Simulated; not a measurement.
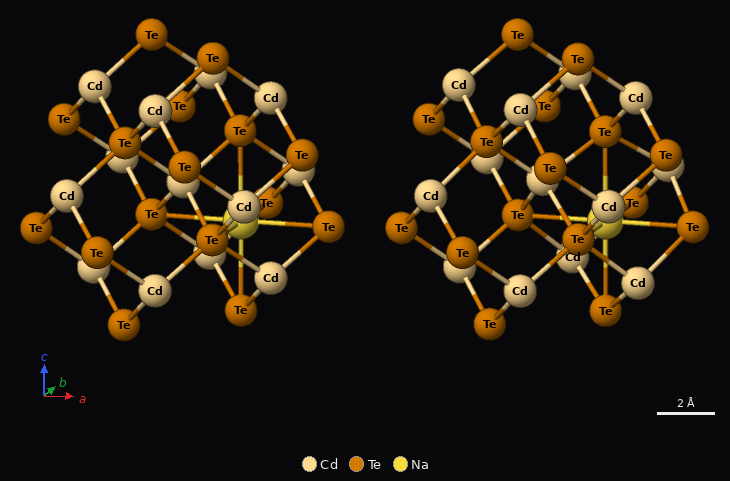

Two geometries of a defect cell of composition Cd₃₂Te₃₂Na (cell charge −1), drawn at one scale. One is the start of a relaxation, the other its converged end. Style: ball-and-stick. Shown: the atoms within 5.8 Å of the atom that moves most (axes of the cell of the calculation (origin shifted)), slightly off an axis.

Level of theory: DFT, PBEsol, PAW, plane waves. (plane-wave cutoff 420 eV; k-point mesh 1 × 1 × 1; mesh shifted by (0.25, 0.25, 0.25); collinear spin; atoms relaxed in a fixed cell; force threshold 0.03 eV/Å; at most 80 steps)

Question: Which one is relaxed?

Answer: The right one is the relaxed one. The atoms of the start lie slightly off their symmetric places, so part of the fall in energy undoes that. A Cd atom moves most: 0.25 Å along [−3 −3 2]. Largest moves by element: Cd 0.25 Å, Te 0.18 Å, Na 0.02 Å. The cell stays as it was. Near-neighbour distances that change, for instance: Cd–Na 2.799 → 3.037 Å, Cd–Te 2.756 → 2.876 Å, Cd–Te 2.851 → 2.733 Å, Cd–Te 2.783 → 2.882 Å. Bond angles that change, for instance: Cd–Te–Cd 108.0° → 118.8°, Cd–Te–Cd 108.7° → 118.8°, Te–Cd–Te 111.7° → 104.3°. The energy falls by 0.575 eV per cell of the calculation in 3 geometry steps. The largest force component goes from 0.84 to 0.0091 eV/Å. The program noted that the starting moments weren't kept. The run took 16 s on 1 × NVIDIA GB300 Max-Q with 8 threads of Arm Neoverse-V2, peak memory 2.8 GiB.

Limits of the set-up: the cell is charged, on a uniform background, and energies carry no finite-size correction.
